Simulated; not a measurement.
## Run report: CH4InO2, geometry relaxation

- system: CH4InO2, multiplicity 2
- method: B3LYP/def2-SVP, UKS, core potentials def2-SVP

Figures and captions count atoms from 1; the log counts them from 0 in places.

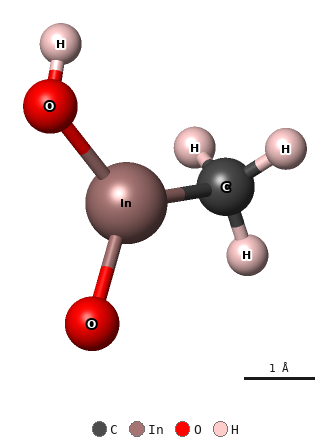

Fig. 1: The structure as given in the input (ball-and-stick view, seen at a tilt). Sticks mark near contacts. Bond lengths as drawn: C–H 1.09 Å, C–In 2.13 Å, H–O 0.96 Å and In–O 1.98 to 1.99 Å.

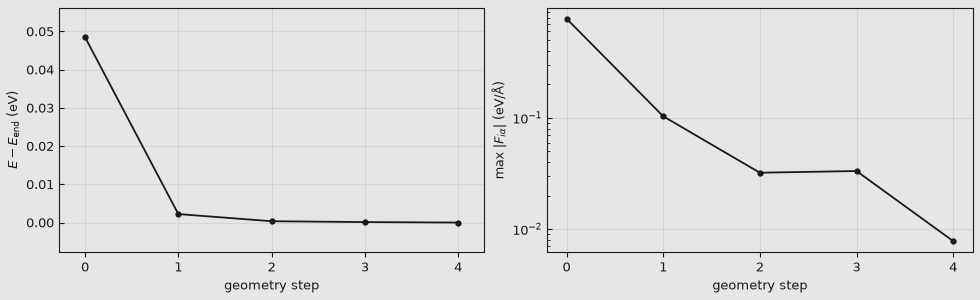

Fig. 2: Progress of the relaxation, step by step (the first geometry is step 0 here and step 1 in the log).

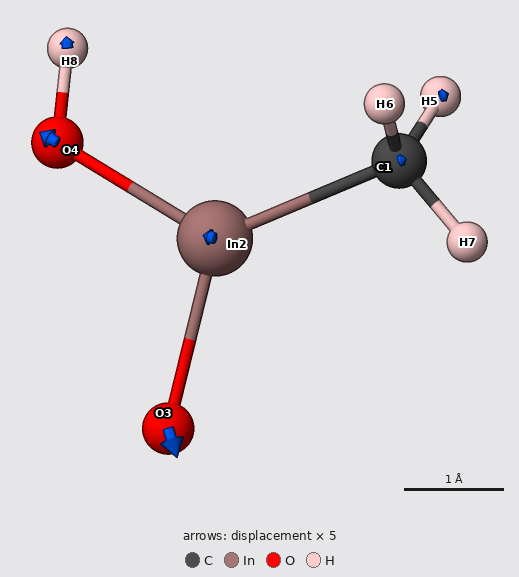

Fig. 3: The starting structure with the displacements as blue arrows, magnified 5 times (ball-and-stick view, seen at a tilt). The two geometries are laid on each other by the best rigid fit. O3 moves most after the best rigid fit: 0.065 Å. By element the largest moves are O 0.065 Å, In 0.029 Å, H 0.026 Å, C 0.017 Å. Among the contacts that change: In2–O3 1.981 → 2.037 Å, C1–In2 2.127 → 2.168 Å, In2–O4 1.993 → 2.011 Å, C1–H5 1.090 → 1.099 Å. Among the angles that change: C1–In2–O3 124.7° → 122.5°. Over 4 geometry steps the energy falls by 0.049 eV. Largest force component: 0.78 eV/Å at the start, 0.0078 eV/Å at the end. (Atoms are counted from 1 in the order of the input.)

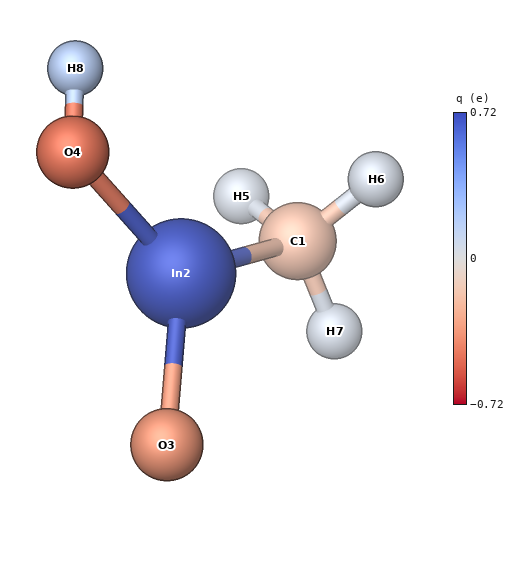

Fig. 4: Mulliken charges, as the colour of each atom (ball-and-stick view, seen at a tilt; atoms are numbered from 1 in the order of the input). By element: C −0.22, In +0.68, O −0.46 to −0.35 and H +0.06 to +0.17 e.

These pictures come from the run below.

## The input
```yaml
crystal:
  periodic: [false, false, false]
  atoms:
    - symbol: C
      position_ang: [-0.086600, 0.920200, -1.366200]
    - symbol: In
      position_ang: [0.122900, -0.336100, 0.337800]
    - symbol: O
      position_ang: [1.440800, -1.806000, 0.500900]
    - symbol: O
      position_ang: [-0.898600, -0.312900, 2.048600]
    - symbol: H
      position_ang: [-1.126400, 0.929200, -1.692800]
    - symbol: H
      position_ang: [0.212100, 1.936300, -1.107700]
    - symbol: H
      position_ang: [0.547500, 0.548900, -2.169800]
    - symbol: H
      position_ang: [-1.577100, 0.363700, 2.096100]
basis:
  gaussian: {orbitals: def2-SVP}
magnetization: {spin_polarized: true, initial_magnetization: 1}
hamiltonian: {xc: {name: B3LYP}}
relax: {}
```

Run as:
```bash
dft run molecule.yaml --threads 1 --pin off --max-ram 3480MiB --events-out events.jsonl --progress --plain --runs-dir runs
```

## Output
```
The last accepted step is kept in runs//last_step.txt (removed where the run ends without a failure and the disk answers)
Functional definition: B3LYP
  name "B3LYP"
  parameter a0 = 0.2
  parameter ax = 0.72
  parameter ac = 0.81
  exchange = (1 - a0 - ax)*slater_x + ax*b88_x + a0*exact_x
  correlation = (1 - ac)*vwn_rpa_c + ac*lyp_c
1026 factors; integrals over basis functions are off by at most 3.6e-4 eV
mean field evaluation 1: about -10352.9264 eV, gradient 5.5e1 eV
mean field evaluation 2: about -10310.7117 eV, gradient 1.1e2 eV
mean field evaluation 4: about -10365.6373 eV, gradient 6.9e0 eV
mean field evaluation 8: about -10365.8840 eV, gradient 3.1e-1 eV
mean field evaluation 16: about -10365.8873 eV, gradient 1.1e-3 eV
mean field evaluation 32: about -10365.8873 eV, gradient 1.3e-5 eV
mean field -10365.88729586 eV, -380.9393318722 hartree, gradient 3.5e-7 eV, S^2 0.754668; 4 other end points of the search recorded, 0 dependent functions left out
the calculation of the forces begins
reference -10365.88755759 eV, -380.9393414905 hartree; 24, 23 occupied and 64, 65 virtual orbitals, 1026 factors
relax step   1: F+E_penalty+E_count = -10365.88729586 eV  Δ(F+E_penalty+E_count) = +0.000e0 eV  max|allowed force component| = 7.822e-1 eV/Å  Δτ_max = 0.0000 Å  (124 SCF iters, accepted)
these checks for a lower state are left out or cut short: starts, cluster_reference, orbital_swaps, neighbouring_geometries, increment
1026 factors; integrals over basis functions are off by at most 3.7e-4 eV
mean field -10365.93358217 eV, -380.9410328626 hartree, gradient 7.8e-6 eV, S^2 0.755161; 0 other end points of the search recorded, 0 dependent functions left out
the calculation of the forces begins
reference -10365.93384463 eV, -380.9410425079 hartree; 24, 23 occupied and 64, 65 virtual orbitals, 1026 factors
relax step   2: F+E_penalty+E_count = -10365.93358217 eV  Δ(F+E_penalty+E_count) = -4.629e-2 eV  max|allowed force component| = 1.036e-1 eV/Å  Δτ_max = 0.0582 Å  (63 SCF iters, accepted)
these checks for a lower state are left out or cut short: starts, cluster_reference, orbital_swaps, neighbouring_geometries, increment
1026 factors; integrals over basis functions are off by at most 3.7e-4 eV
mean field evaluation 64: about -10365.9355 eV, gradient 1.6e-4 eV
mean field -10365.93545279 eV, -380.9411016065 hartree, gradient 7.3e-6 eV, S^2 0.755246; 0 other end points of the search recorded, 0 dependent functions left out
the calculation of the forces begins
reference -10365.93571524 eV, -380.9411112513 hartree; 24, 23 occupied and 64, 65 virtual orbitals, 1026 factors
relax step   3: F+E_penalty+E_count = -10365.93545279 eV  Δ(F+E_penalty+E_count) = -1.871e-3 eV  max|allowed force component| = 3.216e-2 eV/Å  Δτ_max = 0.0178 Å  (64 SCF iters, accepted)
these checks for a lower state are left out or cut short: starts, cluster_reference, orbital_swaps, neighbouring_geometries, increment
1026 factors; integrals over basis functions are off by at most 3.7e-4 eV
mean field -10365.93567700 eV, -380.9411098463 hartree, gradient 6.5e-6 eV, S^2 0.755235; 0 other end points of the search recorded, 0 dependent functions left out
the calculation of the forces begins
reference -10365.93593955 eV, -380.9411194946 hartree; 24, 23 occupied and 64, 65 virtual orbitals, 1026 factors
relax step   4: F+E_penalty+E_count = -10365.93567700 eV  Δ(F+E_penalty+E_count) = -2.242e-4 eV  max|allowed force component| = 3.330e-2 eV/Å  Δτ_max = 0.0157 Å  (56 SCF iters, accepted)
these checks for a lower state are left out or cut short: starts, cluster_reference, orbital_swaps, neighbouring_geometries, increment
1026 factors; integrals over basis functions are off by at most 3.7e-4 eV
mean field -10365.93580296 eV, -380.9411144752 hartree, gradient 7.1e-6 eV, S^2 0.755234; 0 other end points of the search recorded, 0 dependent functions left out
the calculation of the forces begins
reference -10365.93606532 eV, -380.9411241168 hartree; 24, 23 occupied and 64, 65 virtual orbitals, 1026 factors
relax step   5: F+E_penalty+E_count = -10365.93580296 eV  Δ(F+E_penalty+E_count) = -1.260e-4 eV  max|allowed force component| = 7.801e-3 eV/Å  Δτ_max = 0.0100 Å  (56 SCF iters, accepted)
1026 factors; integrals over basis functions are off by at most 3.7e-4 eV
mean field evaluation 96: about -10365.9057 eV, gradient 8.5e-1 eV
mean field evaluation 128: about -10365.9245 eV, gradient 1.3e0 eV
mean field -10365.93580296 eV, -380.9411144752 hartree, gradient 7.1e-6 eV, S^2 0.755234; 5 other end points of the search recorded, 0 dependent functions left out
the calculation of the forces begins
reference -10365.93606532 eV, -380.9411241168 hartree; 24, 23 occupied and 64, 65 virtual orbitals, 1026 factors
Total energy: -10365.93606532 eV, -380.9411241168 hartree
Atom 0 at    -0.088030     0.929493    -1.380176 Å, force     0.000576    -0.007710     0.007801 eV/Å
Atom 1 at     0.111738    -0.342836     0.363498 Å, force     0.001521     0.001473    -0.002775 eV/Å
Atom 2 at     1.488852    -1.839611     0.473464 Å, force    -0.003871     0.002339     0.001383 eV/Å
Atom 3 at    -0.920357    -0.312097     2.088776 Å, force     0.002882    -0.005864     0.004293 eV/Å
Atom 4 at    -1.136357     0.931924    -1.709131 Å, force    -0.002087     0.001406    -0.001765 eV/Å
Atom 5 at     0.217324     1.950306    -1.110969 Å, force     0.000327     0.004809    -0.001725 eV/Å
Atom 6 at     0.557166     0.545777    -2.181187 Å, force     0.001008     0.000851    -0.002809 eV/Å
Atom 7 at    -1.595735     0.380344     2.102625 Å, force    -0.000356     0.002696    -0.004402 eV/Å
Dipole moment:    -0.376163     0.684316    -0.482769 e Å
```

## Trajectory as extended XYZ (Å, eV, eV/Å), 5 frames, from step=1 to step=5
```
8
Properties=species:S:1:pos:R:3:forces:R:3 step=1 energy=-10365.88730
C    -0.0866    0.9202   -1.3662   -0.0155   0.1057  -0.1488
In    0.1229   -0.3361    0.3378   -0.4895   0.4915   0.0278
O     1.4408   -1.8060    0.5009    0.7194  -0.7822   0.0573
O    -0.8986   -0.3129    2.0486    0.0682  -0.2592   0.3128
H    -1.1264    0.9292   -1.6928   -0.3081  -0.0216  -0.0909
H     0.2121    1.9363   -1.1077    0.1053   0.2918   0.0939
H     0.5475    0.5489   -2.1698    0.1828  -0.1021  -0.2468
H    -1.5771    0.3637    2.0961   -0.2627   0.2761  -0.0054
8
Properties=species:S:1:pos:R:3:forces:R:3 step=2 energy=-10365.93358
C    -0.0867    0.9293   -1.3826   -0.0018   0.0056   0.0076
In    0.1232   -0.3476    0.3550   -0.1030   0.1036  -0.0055
O     1.4800   -1.8488    0.5051    0.0864  -0.0851  -0.0060
O    -0.9149   -0.3113    2.0755    0.0721  -0.0973   0.0401
H    -1.1353    0.9347   -1.7042   -0.0805  -0.0191  -0.0062
H     0.2135    1.9495   -1.1131    0.0293   0.0646   0.0419
H     0.5485    0.5636   -2.1972    0.0559  -0.0574  -0.0307
H    -1.5937    0.3739    2.1083   -0.0584   0.0852  -0.0412
8
Properties=species:S:1:pos:R:3:forces:R:3 step=3 energy=-10365.93545
C    -0.0898    0.9322   -1.3798    0.0107  -0.0078  -0.0124
In    0.1197   -0.3463    0.3570    0.0012  -0.0024   0.0124
O     1.4880   -1.8498    0.4925   -0.0104   0.0174  -0.0124
O    -0.9167   -0.3108    2.0786   -0.0009  -0.0191   0.0322
H    -1.1404    0.9334   -1.7030    0.0114  -0.0018   0.0001
H     0.2147    1.9534   -1.1095    0.0001  -0.0125  -0.0017
H     0.5523    0.5511   -2.1850   -0.0106   0.0150  -0.0020
H    -1.5933    0.3800    2.0963   -0.0015   0.0113  -0.0163
8
Properties=species:S:1:pos:R:3:forces:R:3 step=4 energy=-10365.93568
C    -0.0871    0.9320   -1.3839    0.0013  -0.0245   0.0333
In    0.1117   -0.3382    0.3621    0.0075  -0.0103  -0.0045
O     1.4827   -1.8401    0.4814    0.0014   0.0042  -0.0060
O    -0.9175   -0.3158    2.0891    0.0032  -0.0030   0.0020
H    -1.1363    0.9317   -1.7096   -0.0043   0.0094  -0.0115
H     0.2181    1.9526   -1.1149   -0.0011   0.0115  -0.0072
H     0.5575    0.5465   -2.1844    0.0006   0.0020  -0.0045
H    -1.5946    0.3745    2.1072   -0.0086   0.0107  -0.0017
8
Properties=species:S:1:pos:R:3:forces:R:3 step=5 energy=-10365.93580
C    -0.0880    0.9295   -1.3802    0.0006  -0.0077   0.0078
In    0.1117   -0.3428    0.3635    0.0015   0.0015  -0.0028
O     1.4889   -1.8396    0.4735   -0.0039   0.0023   0.0014
O    -0.9204   -0.3121    2.0888    0.0029  -0.0059   0.0043
H    -1.1364    0.9319   -1.7091   -0.0021   0.0014  -0.0018
H     0.2173    1.9503   -1.1110    0.0003   0.0048  -0.0017
H     0.5572    0.5458   -2.1812    0.0010   0.0009  -0.0028
H    -1.5957    0.3803    2.1026   -0.0004   0.0027  -0.0044
```

## Key numbers

```csv
quantity,value
outcome,converged
total energy,−380.941124 hartree
basis functions,88
largest force,0.011 eV/Å
⟨S²⟩,0.755
SCF solution under orbital rotations,stable
dipole moment,4.41 D
hardware,"1 thread of Arm Neoverse V2, 112 GiB of memory available, shared host"
wall time,63 s
peak memory,0.26 GiB
```
